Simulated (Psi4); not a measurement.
# [BN2H6]− (SMILES N[BH2-]N), step by step

Wanted: a structure relaxation (PBE-D3(BJ)/def2-SVP), then vibrational wavenumbers of [BN2H6]−. 

Program for the calculation: Psi4 1.11.

## (1) The system as given

[BN2H6]− has 9 atoms, charge -1, and is taken as a singlet. As SMILES, `N[BH2-]N`. Geometry: relaxed at GFN2-xTB. This is one conformer, not always the lowest. The run starts from this shape.

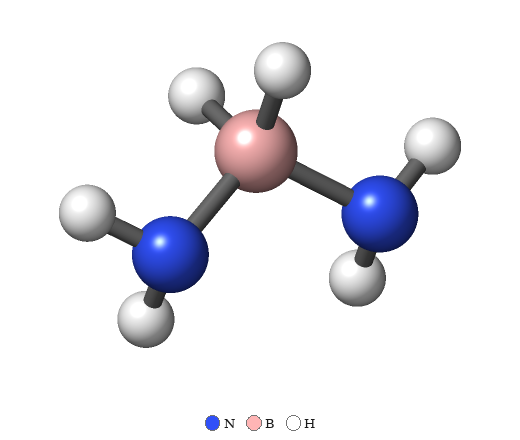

Viewed from a chosen angle; nitrogen blue, boron pink, hydrogen white.

## (2) A structure relaxation at PBE-D3(BJ)/def2-SVP (density fitting) (run 1)

bh6n2.inp

```
memory 1.6 GB

molecule mol {
  -1 1
  N     -0.990090     0.622370    -0.709670
  B      0.340220     0.326560     0.035840
  N      0.071130    -0.691540     1.177600
  H     -1.332370    -0.238940    -1.131860
  H     -0.788570     1.243840    -1.489940
  H      0.782890     1.364650     0.509650
  H      1.216890    -0.143780    -0.784620
  H     -0.259060    -1.565690     0.772080
  H      0.958970    -0.917460     1.620910
  symmetry c1
}

set globals {
  basis def2-SVP
  geom_maxiter 60
}

energy_value = optimize("pbe-d3(bj)")
print_variables()
```

Started as:

```console
$ psi4 bh6n2.inp bh6n2.out -n 1
```

bh6n2.out:

```text
Psi4 1.11 release

gradient() will perform analytic gradient computation.

   => Loading Basis Set <=

    Name: DEF2-SVP
    Role: ORBITAL
    Keyword: BASIS

   => PBE-D3(BJ): Empirical Dispersion <=

        s6 =       1.000000
        s8 =       0.787500
        a1 =       0.428900
        a2 =       4.440700

         ---------------------------------------------------------
                                   SCF
                              RKS Reference
                        1 Threads,   1525 MiB Core
         ---------------------------------------------------------

  ==> Geometry <==

    Molecular point group: c1
    Full point group: C1

    Geometry (in Angstrom), charge = -1, multiplicity = 1:

       Center              X                  Y                   Z               Mass
    ------------   -----------------  -----------------  -----------------  -----------------
         N           -0.800588339967     0.569838134508    -0.852567611295    14.003074004430
         B            0.529721660033     0.274028134508    -0.107057611295    11.009305360000
         N            0.260631660033    -0.744071865492     1.034702388705    14.003074004430
[... 5 lines of this table left out ...]
         H            1.148471660033    -0.969991865492     1.478012388705     1.007825032230

  Running in c1 symmetry.

  Rotational constants: A =      1.10698  B =      0.27980  C =      0.24458 [cm^-1]
  Rotational constants: A =  33186.28507  B =   8388.05294  C =   7332.17917 [MHz]
  Nuclear repulsion =   72.285288279110361

  Charge       = -1
  Multiplicity = 1
  Electrons    = 26
  Nalpha       = 13
  Nbeta        = 13

  ==> Algorithm <==

  SCF Algorithm Type is DF.
  DIIS enabled.
  MOM disabled.
  Fractional occupation disabled.
  Guess Type is SAD.
  Energy threshold   = 1.00e-08
  Density threshold  = 1.00e-08
  Integral threshold = 1.00e-12

  ==> Primary Basis <==

  Basis Set: DEF2-SVP
    Blend: DEF2-SVP
    Number of shells: 36
    Number of basis functions: 72
    Number of Cartesian functions: 75
    Spherical Harmonics?: true
    Max angular momentum: 2

  ==> DFT Potential <==

   => LibXC <=

    Version 7.1.2

   => Composite Functional: PBE-D3BJ2B <=

    PBE GGA Exchange-Correlation Functional

    Deriv               =              1
    GGA                 =           TRUE
    Meta                =          FALSE

    Exchange Hybrid     =          FALSE
    MP2 Hybrid          =          FALSE

   => Exchange Functionals <=

    1.0000     XC_GGA_X_PBE

   => Correlation Functionals <=

    1.0000     XC_GGA_C_PBE

   => LibXC Density Thresholds  <==

    XC_GGA_C_PBE:  1.00E-12
    XC_GGA_X_PBE:  1.00E-15

   => Molecular Quadrature <=

    Radial Scheme          =       TREUTLER
    Pruning Scheme         =           NONE
    Nuclear Scheme         =       TREUTLER

    Blocking Scheme        =         OCTREE
    BS radius alpha        =              1
    Pruning alpha          =              1
    Radial Points          =             75
    Spherical Points       =            302
    Total Points           =         194704
    Total Blocks           =           1500
    Max Points             =            256
    Max Functions          =             72
    Weights Tolerance      =       1.00E-15

   => Loading Basis Set <=

    Name: (DEF2-SVP AUX)
    Role: JKFIT
    Keyword: DF_BASIS_SCF

  ==> Integral Setup <==

  DFHelper Memory: AOs need 0.015 GiB; user supplied 0.756 GiB.
  SCF_SUBTYPE=INCORE selected. In-core MEM_DF algorithm will be used.
  Using in-core AOs.

  ==> MemDFJK: Density-Fitted J/K Matrices <==

    J tasked:                   Yes
    K tasked:                    No
    wK tasked:                   No
    Memory [MiB]:               774
    Algorithm:                 Core
    Schwarz Cutoff:           1E-12
    Mask sparsity (%):       0.0772
    Fitting Condition:        1E-10

   => Auxiliary Basis Set <=

  Basis Set: (DEF2-SVP AUX)
    Blend: DEF2-UNIVERSAL-JKFIT
    Number of shells: 111
    Number of basis functions: 337
    Number of Cartesian functions: 395
    Spherical Harmonics?: true
    Max angular momentum: 4

  Cached 100.0% of DFT collocation blocks in 0.362 [GiB].

  Minimum eigenvalue in the overlap matrix is 6.3341155689E-03.
  Reciprocal condition number of the overlap matrix is 1.1389015321E-03.
    Using symmetric orthogonalization.

  ==> Pre-Iterations <==

  SCF Guess: Superposition of Atomic Densities via on-the-fly atomic UHF (no occupation information).

   -------------------------
    Irrep   Nso     Nmo
   -------------------------
     A         72      72
   -------------------------
    Total      72      72
   -------------------------

  ==> Iterations <==

                           Total Energy        Delta E     RMS |[F,P]|

[... 2 lines left out ...]
   @DF-RKS iter   2:  -134.43208709772162    2.55423e+00   3.20091e-02 ADIIS/DIIS
[... 2 lines left out ...]
   @DF-RKS iter   5:  -137.70153869408526   -2.84623e-03   3.03534e-04 ADIIS/DIIS
[... 2 lines left out ...]
   @DF-RKS iter   8:  -137.70184160303285   -3.66687e-07   5.10096e-06 DIIS
[... 2 lines left out ...]
   @DF-RKS iter  11:  -137.70184166480132   -2.94392e-10   3.81153e-08 DIIS
[... 27 lines left out ...]
    Final Occupation by Irrep:
[... 10 lines left out ...]
    One-Electron Energy =                -334.9151682907414624
[... 2 lines left out ...]
    Empirical Dispersion Energy =          -0.0045780080408646
[... 16 lines left out ...]
 Dipole X            :         -1.5892569            1.1048690           -0.4843879
[... 75 lines left out ...]
    Weights Tolerance      =       1.00E-15
[... 54 lines left out ...]
	   Step    Total Energy     Delta E     Max Force     RMS Force      Max Disp      RMS Disp   ~
[... 139 lines left out ...]
                           Total Energy        Delta E     RMS |[F,P]|
[... 3 lines left out ...]
   @DF-RKS iter   2:  -137.70415636979118    1.47457e-04   3.19407e-04 ADIIS/DIIS
[... 2 lines left out ...]
   @DF-RKS iter   5:  -137.70442803311900   -3.08184e-07   2.83179e-06 DIIS
[... 2 lines left out ...]
   @DF-RKS iter   8:  -137.70442805929795   -1.40403e-11   1.07603e-08 DIIS
[... 8 lines left out ...]
    Final Occupation by Irrep:
[... 10 lines left out ...]
    One-Electron Energy =                -333.4747565207966318
[... 2 lines left out ...]
    Empirical Dispersion Energy =          -0.0045722930189662
[... 16 lines left out ...]
 Dipole X            :         -1.6723340            1.1902460           -0.4820880
[... 44 lines left out ...]
    Weights Tolerance      =       1.00E-15
[... 54 lines left out ...]
	   Step    Total Energy     Delta E     Max Force     RMS Force      Max Disp      RMS Disp
[... 91 lines left out ...]
                           Total Energy        Delta E     RMS |[F,P]|
[... 3 lines left out ...]
   @DF-RKS iter   2:  -137.70461098481499    8.24522e-06   1.38825e-04 ADIIS/DIIS
[... 2 lines left out ...]
   @DF-RKS iter   5:  -137.70466134342018   -5.60831e-08   1.10895e-06 DIIS
[... 2 lines left out ...]
   @DF-RKS iter   8:  -137.70466134703517   -8.58336e-12   6.46030e-09 DIIS
[... 13 lines left out ...]
  @DF-RKS Final Energy:  -137.70466134703517
[... 5 lines left out ...]
    Two-Electron Energy =                 144.2117765857270228
[... 2 lines left out ...]
    VV10 Nonlocal Energy =                  0.0000000000000000
[... 16 lines left out ...]
 Dipole Y            :         -0.0311824           -0.7618319           -0.7930142
[... 91 lines left out ...]
	                                 ==> Convergence Check <==
[... 8 lines left out ...]
	  Convergence Criteria     1.00e-06 *    3.00e-04 *             o    1.20e-03 *             o
[... 91 lines left out ...]
   @DF-RKS iter   0:  -137.70407496601501   -1.37704e+02   9.17927e-05
[... 2 lines left out ...]
   @DF-RKS iter   3:  -137.70467147828242   -3.20857e-06   1.12328e-05 DIIS
[... 2 lines left out ...]
   @DF-RKS iter   6:  -137.70467176433655   -2.59917e-10   7.21819e-08 DIIS
[... 8 lines left out ...]
    Final Occupation by Irrep:
[... 10 lines left out ...]
    One-Electron Energy =                -333.1877475777490645
[... 2 lines left out ...]
    Empirical Dispersion Energy =          -0.0045748489903213
[... 16 lines left out ...]
 Dipole X            :         -1.7274361            1.2825404           -0.4448957
[... 44 lines left out ...]
    Weights Tolerance      =       1.00E-15
[... 54 lines left out ...]
	   Step    Total Energy     Delta E     Max Force     RMS Force      Max Disp      RMS Disp
[... 91 lines left out ...]
                           Total Energy        Delta E     RMS |[F,P]|
[... 3 lines left out ...]
   @DF-RKS iter   2:  -137.70467130622700    1.15729e-06   2.77102e-05 DIIS
[... 2 lines left out ...]
   @DF-RKS iter   5:  -137.70467326763350   -7.37487e-10   1.37793e-07 DIIS
[... 2 lines left out ...]
  Energy and wave function converged.
[... 35 lines left out ...]
    Nuclear Repulsion Energy =             71.4274057349364142
[... 2 lines left out ...]
    DFT Exchange-Correlation Energy =     -20.1300978666976462
[... 2 lines left out ...]
    Total Energy =                       -137.7046732676920726
[... 16 lines left out ...]
 Dipole Z            :          0.9470371           -1.2512260           -0.3041888
[... 25 lines left out ...]
  Nuclear repulsion =   71.427405734936414

   => Molecular Quadrature <=

    Radial Scheme          =       TREUTLER
    Pruning Scheme         =           NONE
    Nuclear Scheme         =       TREUTLER

    Blocking Scheme        =         OCTREE
    BS radius alpha        =              1
    Pruning alpha          =              1
    Radial Points          =             75
    Spherical Points       =            302
    Total Points           =         194804
    Total Blocks           =           1494
    Max Points             =            256
    Max Functions          =             72
    Weights Tolerance      =       1.00E-15

  -Total Gradient:
     Atom            X                  Y                   Z
    ------   -----------------  -----------------  -----------------
       1        0.000065242432     0.000004742587     0.000044977934
       2       -0.000163484586    -0.000108148043     0.000017310034
       3        0.000017704251     0.000065574150    -0.000044790051
[... 5 lines of this table left out ...]
       9        0.000017386745     0.000000064859     0.000009227995

	total time  =          1 seconds =       0.02 minutes

    			-----------------------------------------

    			 OPTKING 3.0: for geometry optimizations

    			        with contributions from

    			-----------------------------------------

	                            ===> Fragment 1 <==

	 Z (Atomic Numbers)          Masses                          Geom
	       7.000000            14.003074         -1.54068667  1.10585888 -1.59838781
	       5.000000            11.009305          1.01792467  0.46460994 -0.24899554
	       7.000000            14.003074          0.47912776 -1.39486097  1.99381770
[... 5 lines of this table left out ...]
	       1.000000             1.007825          2.21248889 -1.80265892  2.79856129

	 - Coordinate -           - BOHR/RAD -       - ANG/DEG -
	 R(1,2)           =         2.962862           1.567879
	 R(1,4)           =         1.959896           1.037132
	 R(1,5)           =         1.954130           1.034081
[... 28 lines of this table left out ...]
	 D(7,2,3,9)       =         0.928236          53.183977

	        --- Internal Coordinate Step in ANG or DEG, aJ/ANG or AJ/DEG ---
	-------------------------------------------------------------------------------
	           Coordinate      Previous         Force          Change          New
	           ----------      --------        ------          ------        ------
	               R(1,2)       1.56788        0.00070        0.00021       1.56809
	               R(1,4)       1.03713       -0.00022       -0.00004       1.03710
	               R(1,5)       1.03408       -0.00016       -0.00002       1.03406
[... 28 lines of this table left out ...]
	           D(7,2,3,9)      53.18398        0.00000        0.02199      53.20596
	-------------------------------------------------------------------------------

	                                 ==> Convergence Check <==

	Measures of convergence in internal coordinates in au.

	Criteria marked as inactive (o), active & met (*), and active & unmet ( ).

	----------------------------------------------------------------------------------------------
	   Step    Total Energy     Delta E     Max Force     RMS Force      Max Disp      RMS Disp
	----------------------------------------------------------------------------------------------
	  Convergence Criteria     1.00e-06 *    3.00e-04 *             o    1.20e-03 *             o
	----------------------------------------------------------------------------------------------
	     5    -137.70467327   -1.50e-06      8.61e-05 *    2.78e-05 o    7.01e-04 *    2.75e-04 o  ~
	----------------------------------------------------------------------------------------------

Next Geometry in Ang
	Fragment 1 (Ang)

	    N  -0.8153983358   0.5852323083  -0.8459713896
	    B   0.5387323031   0.2458906837  -0.1317749201
	    N   0.2536118512  -0.7382343535   1.0552385347
[... 5 lines of this table left out ...]
	    H   1.1709378257  -0.9538523028   1.4809753957

    Final optimized geometry and variables:
    Molecular point group: c1
    Full point group: C1

    Geometry (in Angstrom), charge = -1, multiplicity = 1:

    N           -0.815296272861     0.585195319303    -0.845830400981
    B            0.538662537164     0.245860990225    -0.131762764316
    N            0.253543489767    -0.738128635652     1.055082890821
[... 5 lines of this table left out ...]
    H            1.170798699167    -0.953926018863     1.480934858547

  Variable Map:
  ----------------------------------------------------------------------------
  "CURRENT ENERGY"                          =>    -137.704673267692
  "CURRENT REFERENCE ENERGY"                =>    -137.704673267692
  "DD SOLVATION ENERGY"                     =>       0.000000000000
  "DFT FUNCTIONAL TOTAL ENERGY"             =>    -137.700099396997
  "DFT TOTAL ENERGY"                        =>    -137.704673267692
  "DFT VV10 ENERGY"                         =>       0.000000000000
  "DFT XC ENERGY"                           =>     -20.130097866698
  "DISPERSION CORRECTION ENERGY"            =>      -0.004573870695
  "GRID ELECTRONS ALPHA"                    =>      12.999993391287
  "GRID ELECTRONS BETA"                     =>      12.999993391287
  "GRID ELECTRONS TOTAL"                    =>      25.999986782574
  "NUCLEAR REPULSION ENERGY"                =>      71.427405734936
  "ONE-ELECTRON ENERGY"                     =>    -333.162223815542
  "OPTIMIZATION ITERATIONS"                 =>       5.000000000000
  "PBE-D3(BJ) DISPERSION CORRECTION ENERGY" =>      -0.004573870695
  "PCM POLARIZATION ENERGY"                 =>       0.000000000000
  "PE ENERGY"                               =>       0.000000000000
  "SCF ITERATION ENERGY"                    =>    -137.704673267692
  "SCF ITERATIONS"                          =>       7.000000000000
  "SCF TOTAL ENERGY"                        =>    -137.704673267692
  "TWO-ELECTRON ENERGY"                     =>     144.164816550306
  "XC GRID RADIAL POINTS"                   =>      75.000000000000
  "XC GRID SPHERICAL POINTS"                =>     302.000000000000
  "XC GRID TOTAL POINTS"                    =>  194804.000000000000

  Array Variable Map:
  ----------------------------------------------------------------------------
  "-D GRADIENT"                             =>      -0.000063738827 ... 0.000077426635 9 by 3
  "CURRENT DIPOLE"                          =>      -0.439500293423 ... -0.304188842839 1 by 3
  "CURRENT GRADIENT"                        =>       0.000065242432 ... 0.000009227995 9 by 3
  "DFT TOTAL GRADIENT"                      =>       0.000065242432 ... 0.000009227995 9 by 3
  "DISPERSION CORRECTION GRADIENT"          =>      -0.000063738827 ... 0.000077426635 9 by 3
  "PBE-D3(BJ) DISPERSION CORRECTION GRADIENT" =>      -0.000063738827 ... 0.000077426635 9 by 3
  "SCF DIPOLE"                              =>      -0.439500293423 ... -0.304188842839 1 by 3
  "SCF TOTAL ENERGIES"                      =>    -137.704437817143 ... -137.704673267692 1 by 8
  "SCF TOTAL GRADIENT"                      =>       0.000065242432 ... 0.000009227995 9 by 3

    Psi4 run time: 0:00:30.13

[set-up sections that repeat, and orbital energies of the middle runs, are left out above]
```

The script printed:

```text
Optimizer: Optimization complete!
```

Wall time 32 s (1 thread of AMD EPYC 7B13 (Zen 3), shared host); peak memory 0.65 GiB.

Step by step:

```tsv
step	energy from the first frame kept (eV)	largest force (eV/Å)
0	0.0000	1.1128
1	-0.0704	0.2997
2	-0.0767	0.0597
3	-0.0770	0.0341
4	-0.0771	0.0101
```

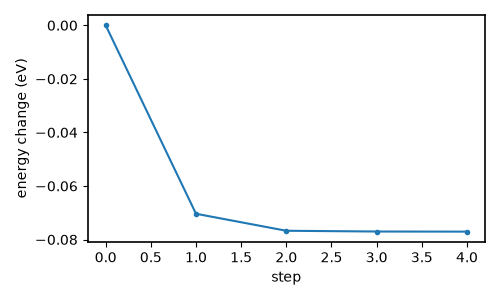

Energy along the run.

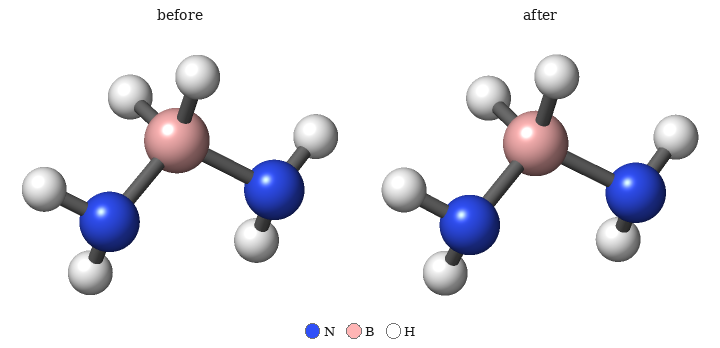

Before and after, at one scale.

After the run. Bond lengths: N1–B2 1.568 Å, B2–N3 1.568 Å, N1–H4 1.037 Å, N1–H5 1.034 Å, B2–H6 1.272 Å, B2–H7 1.306 Å, N3–H8 1.037 Å, N3–H9 1.034 Å. Some angles: N1–B2–N3 108.9°, N1–B2–H6 108.2°, N1–B2–H7 112.5°, N3–B2–H6 108.1°, N3–B2–H7 112.5°, B2–N1–H4 107.0°, B2–N1–H5 106.3°, B2–N3–H8 107.0°, B2–N3–H9 106.3°, H6–B2–H7 106.5°.

## (3) The harmonic vibrations at PBE-D3(BJ)/def2-SVP (density fitting) (run 2)

bh6n2.inp

```
memory 1600 MB

molecule system {
  -1 1
  N
  B 1 r2
  N 2 r3 1 a3
  H 1 r4 2 a4 3 d4
  H 1 r5 4 a5 2 d5
  H 2 r6 3 a6 1 d6
  H 2 r7 6 a7 3 d7
  H 3 r8 2 a8 6 d8
  H 3 r9 8 a9 2 d9

  r2 = 1.567879
  r3 = 1.567843
  a3 = 108.87784
  r4 = 1.037132
  a4 = 107.00874
  d4 = -70.42398
  r5 = 1.034082
  a5 = 101.58285
  d5 = 111.28563
  r6 = 1.271971
  a6 = 108.14525
  d6 = 117.30172
  r7 = 1.306314
  a7 = 106.4733
  d7 = -121.11627
  r8 = 1.037119
  a8 = 107.02335
  d8 = -172.10137
  r9 = 1.034057
  a9 = 101.58824
  d9 = -111.29766
  units angstrom
}

set globals {
  basis                      def2-SVP
  t                          298.15
  rotational_symmetry_number 1
}

frequencies('pbe-d3(bj)')
```

Started as:

```console
$ psi4 -i bh6n2.inp -o bh6n2.out -n 1
```

bh6n2.out, shortened:

```text
[...]
  Running in c1 symmetry.
[...]
  Nuclear repulsion =   71.427403356480184
[...]
  Multiplicity = 1
[...]
  Nalpha       = 13
  Nbeta        = 13
[...]
    Number of basis functions: 72
[...]
   @DF-RKS iter   1:  -137.00423832367025    3.36914e-02   1.62057e-02 DIIS/ADIIS
[...]
   @DF-RKS iter  12:  -137.70467032216445   -7.53175e-12   2.29384e-09 DIIS
[...]
  @DF-RKS Final Energy:  -137.70467032216445
   => Energetics <=
    Nuclear Repulsion Energy =             71.4364866918377999
    One-Electron Energy =                -333.1794734093464285
    Two-Electron Energy =                 144.1739037564405237
    DFT Exchange-Correlation Energy =     -20.1310133979025103
    Empirical Dispersion Energy =          -0.0045739631938179
    VV10 Nonlocal Energy =                  0.0000000000000000
    Total Energy =                       -137.7046703221644464
[...]
  -Total Gradient:
     Atom            X                  Y                   Z
    ------   -----------------  -----------------  -----------------
       1       -0.000020961505    -0.000016998658     0.000079981978
       2        0.000031130083    -0.000110587154    -0.000055675891
       3        0.000104268444     0.000075270331     0.001140953435
       4        0.000043466779    -0.000014798450     0.000013703478
       5       -0.000004590970     0.000015963268     0.000002106873
       6        0.000002591671     0.000035492491     0.000018951157
       7       -0.000012237730     0.000047276437     0.000023149030
       8       -0.000212912375     0.000089315095     0.000247989840
       9        0.000143805808    -0.000105391960    -0.001460030962
[...]
  ==> Harmonic Vibrational Analysis <==
[...]
  Freq [cm^-1]                 55.5574             195.1802            401.0766
[...]
  IR activ [km/mol]            30.6648             41.7204             12.4468
[...]
  Freq [cm^-1]                 680.9786            723.1375            772.6288
[...]
  IR activ [km/mol]            154.0473            71.2407              3.6964
[...]
  Freq [cm^-1]                1006.5131           1088.5025           1156.0274
[...]
  IR activ [km/mol]             0.9274             42.9623             55.0861
[...]
  Freq [cm^-1]                1186.4441           1520.3131           1549.0652
[...]
  Freq [cm^-1]                1872.1923           2120.0310           3292.6347
[...]
  Freq [cm^-1]                3293.3378           3380.0063           3383.7941
[...]
```

Standard output:

```text
Warning: used thermodynamics relations inappropriate for low-frequency modes: ['55.5574' '195.1802' '401.0766']
```

Wall time 5.7 min (1 thread of AMD EPYC 7B13 (Zen 3), shared host); peak memory 0.62 GiB.

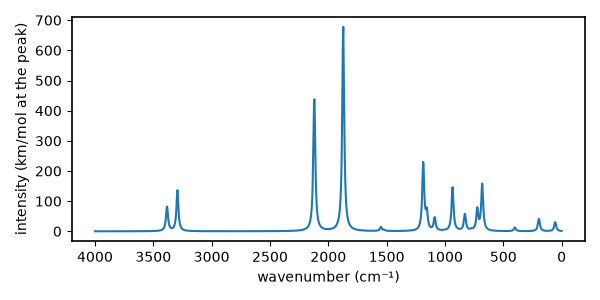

Harmonic infrared spectrum, unscaled, lines broadened by 10 cm⁻¹.

[end of part 1 of 2]
